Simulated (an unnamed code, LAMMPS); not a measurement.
# Glassy 57SiO2-27Al2O3-16BaO (mol %) (149 atoms): from LDA to hybrid functionals, part 3 of 3

Wanted: a ladder of functionals for glassy 57SiO2-27Al2O3-16BaO (mol %) (149 atoms) at one geometry.

unnamed code; Kohn-Sham DFT, PBE, PAW (set soft_2), plane waves.

The cell: 25 Si, 24 Al, 7 Ba and 93 O. The quench rate of 25 K/ps is orders of magnitude faster than experiment. The network of bonds at the start is that of the classical potential that made the cell. The Brillouin zone is sampled at Γ only, in a cell whose shortest periodic width is 12 Å. No spin–orbit coupling is included.

So far. Step 7 (Functional LDA): Forces differ from the reference by 144 meV/Å r.m.s., 12 % of their size; the pressure by -8.1 GPa and the gap by -0.16 eV. Step 8 (Functional PBEsol): Forces differ from the reference by 43 meV/Å r.m.s., 3.6 % of their size; the pressure by -3.5 GPa and the gap by -0.11 eV.

## 9. Other settings

The meta-GGA r2SCAN uses the kinetic energy density as well as the density and its gradient. Changed here: hamiltonian.dispersion = "d3bjatm", hamiltonian.xc = "r2scan", scf.occupations.method = "fermi_dirac" and scf.occupations.width = 0.15.

This step: Kohn-Sham DFT, r2SCAN+D3(BJ) with three-body term, PAW (set soft_2), plane waves (unnamed code).

Contents of input.yaml:

```yaml
crystal:
  lattice:
    - [12.2866, 0.0, 0.0]
    - [0.0, 12.2866, 0.0]
    - [0.0, 0.0, 12.2866]
  atoms:
    [... the 149 atom lines of step 3 ...]
kpoints:
  mp_grid: { grid: [1, 1, 1] }
hamiltonian:
  xc: r2scan
  dispersion: d3bjatm
scf:
  occupations: { method: fermi_dirac, width: 0.15 }
output:
  forces: true
  stress: true
  populations: true
  dos:
    method: { smearing: { sigma: 0.1 } }
    de: 0.1
    projected: { site_lists: { Al: [Al], Ba: [Ba], O: [O], Si: [Si] } }
  eigenvalues: true
```

Command:

```bash
$ dft run input.yaml --threads 4 --pin off --max-ram 8192MiB --backend cpu --events-out ev --progress --plain --runs-dir out
```

Numbers of over 12 decimals in the logs are rounded to 6 here.

Log:

```text
band count auto-derived: 560 (N_el = 800.0; filled up to band 400; 549 by the electrons, moments and atoms)
[...]
Crystal: 149 atoms, lattice volume = 1854.792 Å³
Basis set: ecut = 500 eV, 47089 PW (Γ), exchange–correlation on 360×360×360 points (64 copies of the dense FFT grid, shifted against one another)
Bands: 560, of which v1, the nominal top of the filled ones, is band 400 counted from 1 (399 counted from 0)
Symmetry: 1 space group operations
[...]
k-points: 1
[...]
SCF iter   1: F=—  HF=-123785.432591 eV  |F-HF|=—  |Δ(HF+E_count)|=         —  Δρ=8.01e-3  dr2=1.34e0  dr2_τ=1.12e1  ethr=1.77e-3  ⟨swp⟩=8.0  Hψ=2894  notcnv=0  defer=75
[...]
SCF iter   9: F=—  HF=-123789.921985 eV  |F-HF|=—  |Δ(HF+E_count)|=   1.96e-8  Δρ=2.42e-6  dr2=1.03e-7  dr2_τ=1.28e-8  ethr=1.45e-10  ⟨swp⟩=2.0  Hψ=819  notcnv=0  defer=131
SCF iter  10: F=-123789.921985 eV  HF=-123789.921985 eV  |F-HF|=5.82e-10  |Δ(HF+E_count)|=   1.48e-8  Δρ=1.09e-6  dr2=1.98e-8  dr2_τ=2.72e-9  ethr=1.25e-11  ⟨swp⟩=18.0  Hψ=3851  notcnv=0
SCF 1 converged in 10 iterations: F = -123789.921985 eV  dr2 = 1.98e-8
[...]
SCF converged after 10 iterations
Free energy (F): -123789.921985 eV
[...]
Internal energy: -123789.921974 eV  (E = F + TS)
E sigma→0 (E₀):  -123789.921980 eV
Entropy (-TS):   -0.000011 eV (-0.000 meV/atom)
Fermi energy:    7.363736 eV
[...]
Σ components = -123789.921985   (vs F -123789.921985, Δ=0.00e0)
--- Forces (eV/Å), atoms counted from 1 ---
  atom   1  Si    -1.88551439    -1.29444972    -0.85898497
  atom   2  Si    -1.23975989    -1.64989343     0.97872240
  atom   3  Si     1.73343125    -0.89226068     2.72020502
  atom   4  Si     2.29505422     0.83142197     1.64511139
[...]
atom 149  O     -0.69219377    -1.12221587    -0.02952266
  max |Σ_I F_I| component: 1.70e-4 eV/Å
--- Stress (GPa, compression-positive) ---
        1.103098      -0.597582       0.628951
       -0.597618       2.153767       0.655626
        0.628938       0.655624       1.152256
  P = ⅓ Tr σ = 1.4697 GPa (14.697 kbar)
--- Band table (eV) ---
[...]
--- Löwdin populations: 149 sites ---
  site symbol       q [e]
     0     Si      2.2090
     1     Si      2.2233
     2     Si      2.2061
[...]
148      O      6.8184
  spilling = 0.011724 (of n_electrons = 800.000000)
```

The job ended after 63 s (4 threads of Intel Xeon Platinum 8488C (Sapphire Rapids), shared host; peak memory 5.5 GiB).

Forces differ from the reference by 132 meV/Å r.m.s., 11 % of their size; the pressure by -5.7 GPa and the gap by +0.61 eV. It took 63 s and 10 cycles; the reference's time can't be set against it, since the two runs asked for unlike analyses.

Runs without a result: functional HSE06 (refused).

## 10. What each setting buys

Each row is set against the plane-wave reference (Kohn-Sham DFT, PBE, PAW (set soft_2), plane waves; r.m.s. force component 1.21 eV/Å). Times are for 4 threads of Intel Xeon Platinum 8488C (Sapphire Rapids), shared host. The reference's time includes grids, which some other runs skip.

```csv
run,"Δ force, r.m.s. (meV/Å)",share of r.m.s. force (%),Δ pressure (GPa),Δ gap (eV),cycles,time,host memory (GiB)
reference,-,-,-,-,9,32 s,3.0
functional HSE06,160,13.2,-5.01,1.66,29,9.3 min,6.3
functional r2SCAN (500 eV),132,10.9,-4.90,0.614,10,59 s,5.5
functional LDA,144,11.9,-8.13,-0.164,10,31 s,2.8
functional PBEsol,43.2,3.56,-3.49,-0.105,10,32 s,3.0
"hamiltonian.dispersion = "d3bjatm", hamiltonian.xc = "r2scan", scf.occupations.method = "fermi_dirac" and scf.occupations.width = 0.15",132,10.9,-5.72,0.614,10,63 s,5.5
```

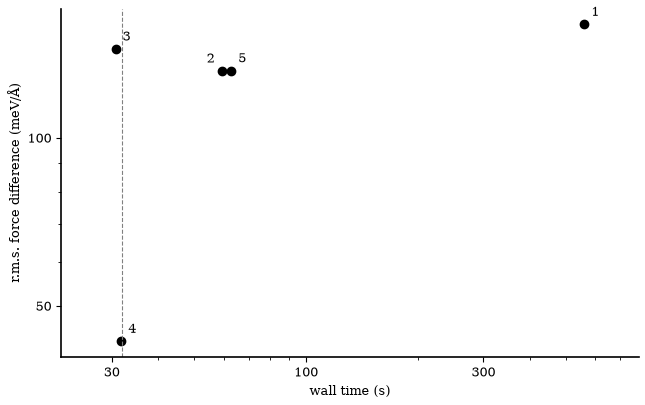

Force difference from the reference against wall time; the dashed line marks the reference's time. Points: 1 functional HSE06; 2 functional r2SCAN (500 eV); 3 functional LDA; 4 functional PBEsol; 5 hamiltonian.dispersion = "d3bjatm", hamiltonian.xc = "r2scan", scf.occupations.method = "fermi_dirac" and scf.occupations.width = 0.15.

## 11. The reference in detail

The comparisons rest on this run, so its electronic structure is set out here.

Length of the force by element:

```csv
element,coordination,atoms,mean length of the force (eV/Å),spread,least,most
Al,all,24,1.75,0.488,0.868,2.72
Ba,all,7,0.879,0.525,0.347,1.98
O,all,93,1.78,0.964,0.137,5.00
Si,all,25,2.63,0.824,0.977,4.29
```

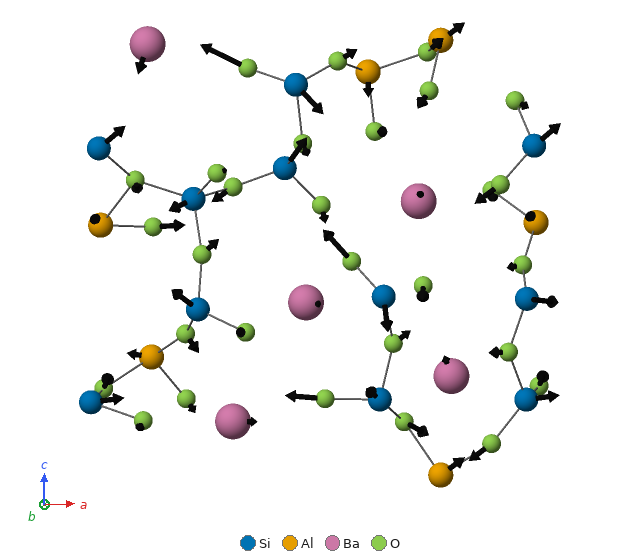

Forces as arrows; the longest in the cell is 5.00 eV/Å. Drawn is a slice 4 Å thick, seen along the normal of the ac plane.

Löwdin charges by element (they lack the spilled electrons, 0.063 e an atom on average):

```csv
element,coordination,atoms,mean charge (e),spread,least,most
Al,all,24,1.33,0.0364,1.25,1.41
Ba,all,7,1.90,0.0252,1.87,1.93
O,all,93,-0.846,0.0596,-1.05,-0.748
Si,all,25,1.72,0.0437,1.59,1.78
```

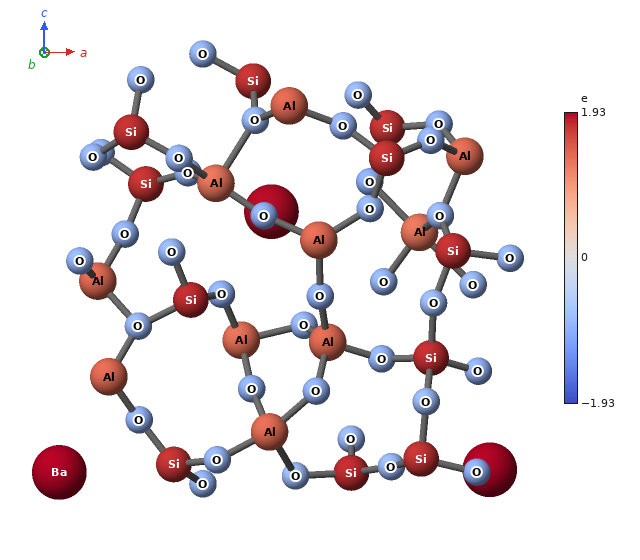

Atoms coloured by Löwdin charge. Drawn is a slice 4 Å thick, seen along the normal of the ac plane.

States in the cell by windows of 1 eV, zero at the Fermi level; the larger projections on atomic orbitals stand beside the total:

```csv
from (eV),to (eV),total,O p,Si p,Al p
-10,-9,24.1,17.4,1.8,0.6
-9,-8,42.4,32.1,4.1,1.5
-8,-7,59.2,46.5,5.3,3.4
-7,-6,63.9,52.7,3.7,3.5
-6,-5,88.9,78.1,2.8,3.2
-5,-4,98.0,90.4,1.7,1.8
-4,-3,91.2,86.0,1.1,1.1
-3,-2,59.2,56.3,0.6,0.8
-2,-1,5.4,5.1,0.1,0.0
-1,1,0.0,0.0,0.0,0.0
1,2,2.0,0.0,0.0,0.0
2,3,9.9,0.6,0.7,1.0
3,4,38.4,2.7,3.1,4.6
4,5,42.1,3.4,4.7,5.8
```

The curve was stored every 0.10 eV, coarse against its broadening of 0.08 eV, so these counts are rough.

Between -26 and -10 eV lie 254 more states.

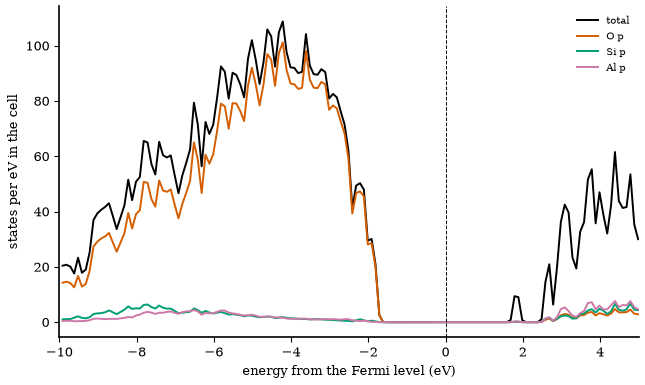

Total and projected density of states, with the broadening of the input.

The levels nearest the highest filled one (over half full), pooled over k-points and spins:

```csv
level less the highest filled one (eV),occupation
-0.279,2
-0.254,2
-0.216,2
-0.103,2
-0.0484,2
0,2
3.67,0
4.46,0
4.51,0
4.73,0
4.80,0
4.86,0
```

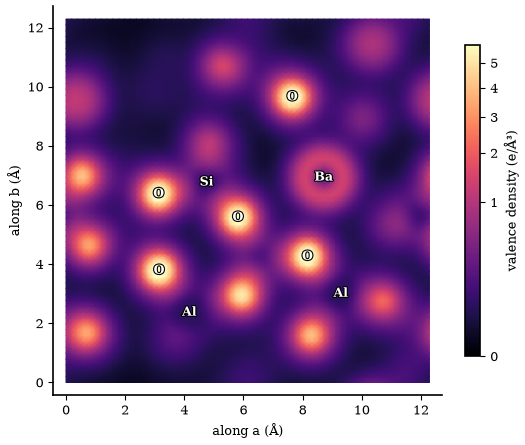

Valence density in the ab plane at fractional z = 0.043, with atoms of Si and Al and Ba and O within 0.2 Å of it. It is the smooth field of the valence electrons, not physical close to the nuclei. The map starts off the cell's origin, so that atoms lie inside it. The colour scale is stretched toward low values.

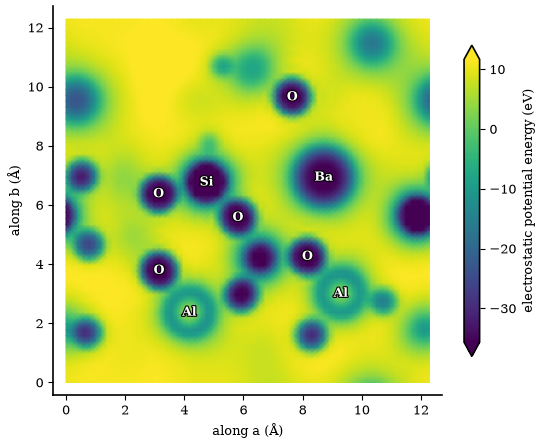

Electrostatic potential energy in the ab plane at fractional z = 0.043, with atoms of Si and Al and Ba and O within 0.2 Å of it. With pseudopotentials it is smooth inside the atoms' cores, unlike the true potential. The map starts off the cell's origin, so that atoms lie inside it.

Mean Löwdin charges: Al +1.33, Ba +1.90, O -0.85, Si +1.72 e (they miss 1.2 % of the electrons, so they add up to more than the cell's charge).

## 12. Local order

Bonds and neighbours are counted at the geometry of the runs.

Density 3.40 g/cm³, 12.45 Å³ an atom.

Pair distribution functions g(r), in bins of 0.2 Å:

```csv
r (Å),total,O-O,O-Si,O-Al,O-Ba,Si-Si,Si-Al
1.50,1.03,0.00,4.92,0.00,0.00,0.00,0.00
1.70,2.85,0.00,7.18,6.71,0.00,0.00,0.00
1.90,0.63,0.00,0.00,3.16,0.00,0.00,0.00
2.10,0.10,0.00,0.07,0.44,0.00,0.00,0.00
2.30,0.04,0.00,0.00,0.18,0.00,0.00,0.00
2.50,0.77,1.86,0.00,0.16,0.17,0.00,0.00
2.70,1.52,3.45,0.09,0.14,1.84,0.00,0.00
2.90,1.38,2.07,0.22,0.55,2.98,1.09,2.03
3.10,1.06,0.93,0.62,0.61,1.30,2.71,4.09
3.30,1.06,0.83,1.07,0.88,1.13,1.34,2.29
3.50,0.97,0.71,1.13,1.29,0.65,0.60,0.71
3.70,0.94,0.60,1.25,1.40,0.67,0.17,0.80
3.90,1.08,0.53,1.67,1.62,1.03,1.10,0.73
4.10,1.07,0.60,1.60,1.47,0.80,0.83,0.80
4.30,1.17,0.73,1.62,1.73,0.79,1.54,1.32
4.50,1.00,0.99,0.88,1.03,0.79,0.93,1.29
4.70,0.89,1.17,0.71,0.69,1.12,0.86,0.55
4.90,0.89,1.32,0.56,0.51,0.94,0.58,0.72
5.10,1.03,1.48,0.44,0.74,1.31,1.56,0.80
5.30,1.02,1.25,0.83,0.67,1.50,1.35,0.84
5.50,0.95,1.12,0.92,0.75,0.75,1.18,0.93
5.70,0.95,0.90,1.07,1.03,0.70,0.80,0.99
5.90,1.00,0.82,1.17,1.06,0.82,0.89,1.66
```

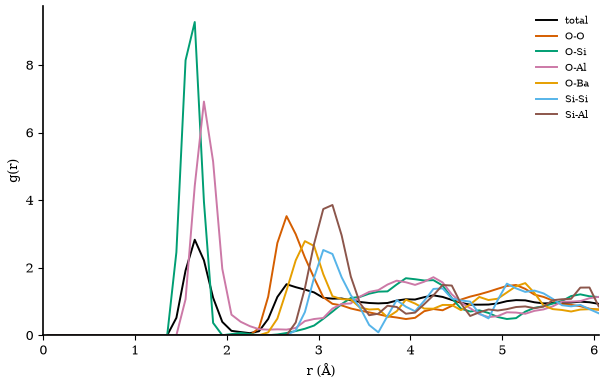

Pair distribution functions, lightly smoothed.

Bonds by pair of elements; cutoffs follow the first minimum of g(r), held within bounds set by covalent radii, and pairs that aren't listed don't count as bonded:

```csv
pair A-B,cutoff (Å),bonds,mean length (Å),spread (Å),shortest (Å),B about A,A about B
O-Si,2.02,100,1.62,0.055,1.51,1.07,4
O-Al,2.33,100,1.79,0.123,1.62,1.07,4.17
O-Ba,3.29,49,2.91,0.167,2.6,0.527,7
```

The cutoff for O-Ba falls short of the minimum of g(r), so counts run low and odd coordinations can be artefacts.

How many atoms have how many bonded neighbours:

```csv
element,mean,2,3,4,5,6,7,8,9
Al,4.17,0,0,20,4,0,0,0,0
Ba,7,0,0,0,1,1,3,1,1
O,2.68,39,45,9,0,0,0,0,0
Si,4,0,0,25,0,0,0,0,0
```

Oxygen atoms by the number of network formers (Si, P, Ge, B, Al, As, Ga) bound to them:

```csv
network formers bound to O,O atoms,per cent
0,0,0
1,7,7.5
2,65,69.9
3,21,22.6
```

Network units: each former by its oxygen neighbours and how many of them bridge to another former:

```csv
former,O neighbours,bridging O,atoms
Si,4,3,7
Si,4,4,18
Al,4,4,20
Al,5,5,4
```

Rings of the network by King's shortest-path rule, up to 12 atoms, one path for each pair of neighbours; H, halogens, alkali and alkaline-earth atoms are left out, and the last column divides by all other atoms, bonded or not:

```csv
ring size (atoms),rings,per network atom
4,2,0.014
6,13,0.092
8,29,0.204
10,36,0.254
12,37,0.261
```

For some of the pairs, g(r) has its first main peak near 2.7 Å (O-O), 1.6 Å (O-Si), 1.8 Å (O-Al), 2.9 Å (O-Ba), 3.1 Å (Si-Si) and 3.1 Å (Si-Al). 70 % of the oxygens bridge two formers (Si and Al) and 8 % are non-bridging; 23 % join three. The commonest Si unit has 4 oxygens, 4 of them shared with other formers (18 of 25 atoms). Rings of 12 atoms are the most common (32 % of those counted); sizes run from 4 to 12, where the search stops.

A closer look about Ba53, one of the 7 Ba atoms: 12 atoms, nearest first, numbered in the order of the input, with positions taken from that point.

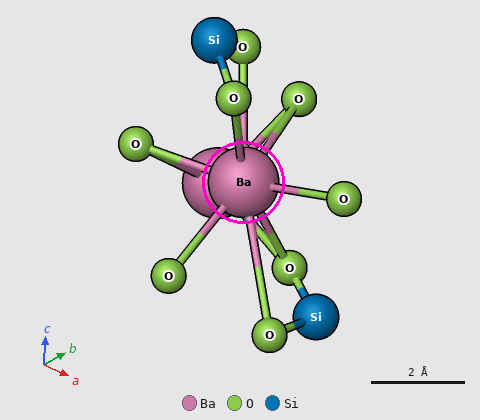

The atoms of the table, within 3.5 Å (arrows a, b, c point along x, y, z); some may hide others; the central atom is ringed.

```csv
atom,x,y,z,distance (Å),bonds,Löwdin charge (e),Fx,Fy,Fz (eV/Å)
Ba53,0.00,0.00,0.00,0.00,7,1.87,1.09,-0.33,0.01
O122,-2.58,-0.61,0.09,2.65,4,-1.05,-0.38,-0.88,-0.55
O140,2.62,0.27,0.60,2.70,3,-1.01,-3.51,0.59,0.27
O89,0.50,1.17,-2.40,2.72,3,-0.97,-4.38,1.14,2.13
O63,0.29,-0.90,2.60,2.76,3,-0.87,-0.43,1.21,-0.10
O65,0.19,-2.57,-1.24,2.86,3,-0.82,-1.59,0.34,1.22
O137,-1.26,1.20,2.38,2.95,3,-0.87,1.03,0.52,-1.50
O87,-1.11,3.06,0.38,3.27,4,-0.92,0.52,-0.48,-0.84
Si8,-1.00,-0.11,3.18,3.34,4,1.70,-2.34,-1.77,1.84
O99,1.92,-1.10,-2.57,3.39,2,-0.79,-0.13,-1.09,-0.29
Si9,1.82,0.57,-2.83,3.41,4,1.66,2.21,-1.34,-2.37
Ba50,-2.28,1.91,-1.78,3.46,7,1.88,-0.55,0.40,-1.86
```

The column of bonds counts only the pairs O-Si within 2.02 Å, O-Al within 2.33 Å, O-Ba within 3.29 Å; other neighbours, such as metal atoms beside each other in a compound, aren't counted, and periodic images can show an atom twice.

## 13. What came out

| Item | Value |
| --- | --- |
| free energy per atom | -828.1050 eV/atom |
| pressure | 7.189 GPa |
| r.m.s. force component | 1.214 eV/Å |
| gap (highest filled to lowest empty level) | 3.668 eV |
| wall time of the 6 DFT runs | 13 min |

What this shows: In order of size, the gap is 3.50 eV (LDA), 3.56 eV (PBEsol), 3.67 eV (PBE), 4.28 eV (r2SCAN) and 5.33 eV (HSE06). Among the changes of functional, dispersion, potentials or spin set against this reference that can be judged, functional HSE06 moves the forces most, by 160 meV/Å r.m.s. (13 %). Left aside here: hamiltonian.dispersion = "d3bjatm", hamiltonian.xc = "r2scan", scf.occupations.method = "fermi_dirac" and scf.occupations.width = 0.15 (132 meV/Å). The gap changes by +1.66 eV with HSE06 (besides, the exchange-correlation grid changes).

Filled and empty levels are parted by 3.67 eV (at Γ alone); a semilocal functional tends to put such gaps too low. In a disordered cell it changes from sample to sample, and tail or defect levels can set it. 70 % of the oxygens bridge two formers (Si and Al) and 8 % are non-bridging; 23 % join three.

**Limits.** The force components of 1.2 eV/Å r.m.s. reflect the temperature of the frame as well as the gap between the generating potential and DFT. The pressure of 7.2 GPa is that of one thermal frame, in which the classical model's bond lengths enter as well as the volume, without the kinetic term.

[Logs are printed without paths, hosts, clocks, repeated set-up lines and the standing remarks that a program may print on its own settings, such as how far it seeks lower states.]

[Hosts, paths, dates, database ids (printed as entryN), source tags and the programs' standing remarks are cut or masked in the printed files.]
